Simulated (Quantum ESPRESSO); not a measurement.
# CdCl₂ and CdI₂: how the bands change down the column

CdCl₂ and CdI₂ in single layers of one structure, both computed with PBE in Quantum ESPRESSO. They differ in one element alone, Cl and I, which stand in one column of the periodic table. Each panel has its zero at its own valence-band top.

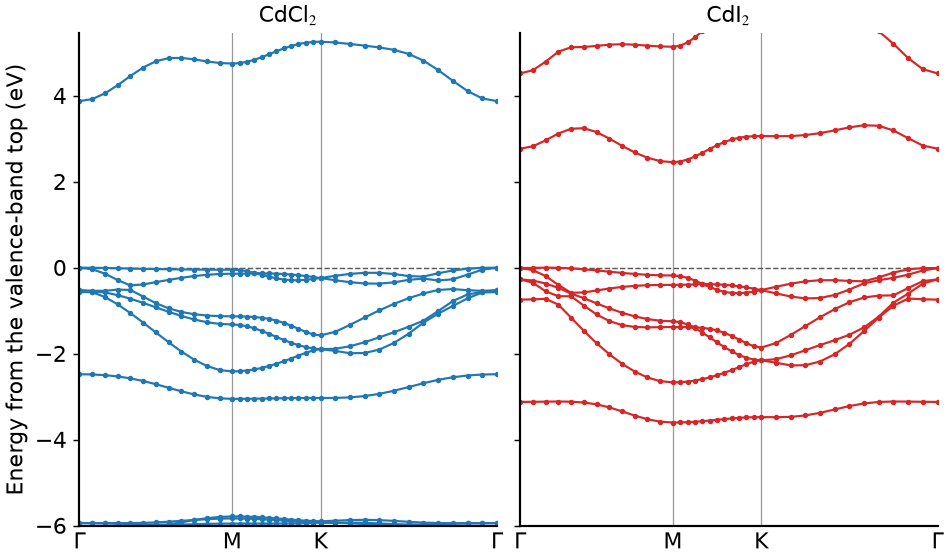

| compound | a (Å) | gap on the path (eV) | kind | valence top | conduction bottom |
| --- | --- | --- | --- | --- | --- |
| CdCl₂ | 3.90 | 3.87 | direct | Γ | Γ |
| CdI₂ | 4.32 | 2.45 | indirect | between Γ and M (about 17 % of the way from Γ) | M |

From CdCl₂ to CdI₂ the gap falls, from 3.87 to 2.45 eV. CdCl₂ is direct and CdI₂ is indirect. Spin–orbit coupling is left out, which matters most for the heaviest of them.

Wall times in the study that this comes from, which may hold more runs than are used here (Quantum ESPRESSO's pw.x, PBE, 3 atoms, cutoff 40 Ry), all on 4 MPI ranks of Arm Neoverse V1, shared host:

| run | formula | k-mesh | wall time |
| --- | --- | --- | --- |
| SCF | CdCl2 | 12×12×1 | 16 s |
| bands at fixed density | CdCl2 | – | 22 s |
| SCF | CdI2 | 12×12×1 | 24 s |
| bands at fixed density | CdI2 | – | 31 s |

Each time is that of one step. Some steps read the files of earlier runs, which need not all be listed here.

[This study's Quantum ESPRESSO runs used version 7.5.]
